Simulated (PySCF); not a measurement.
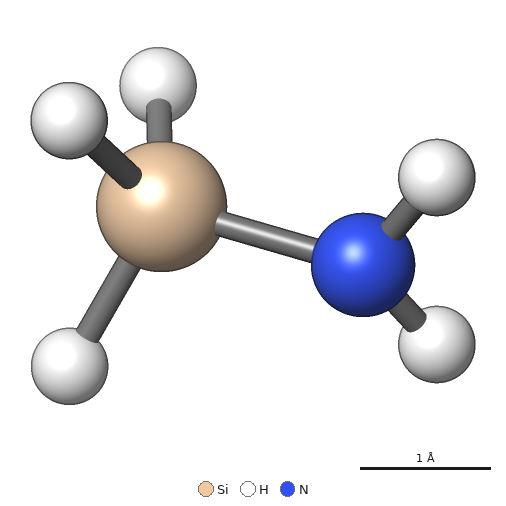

Every bond is drawn as one stick, whatever its order.

Computed geometry: PBE0-D4/def2-TZVP optimisation. No frequency run is at hand to confirm it as a minimum.

Identify the structure.

The molecule is H₅NSi. This geometry has Cs symmetry. Coordination, clear cases only: 1 Si tetrahedral.

Run time: the PBE0-D4/def2-TZVP run behind this (7 atoms in its input) took 2.3 min of wall time on 4 threads of Arm Neoverse N1. The host was shared, so the time is rough.
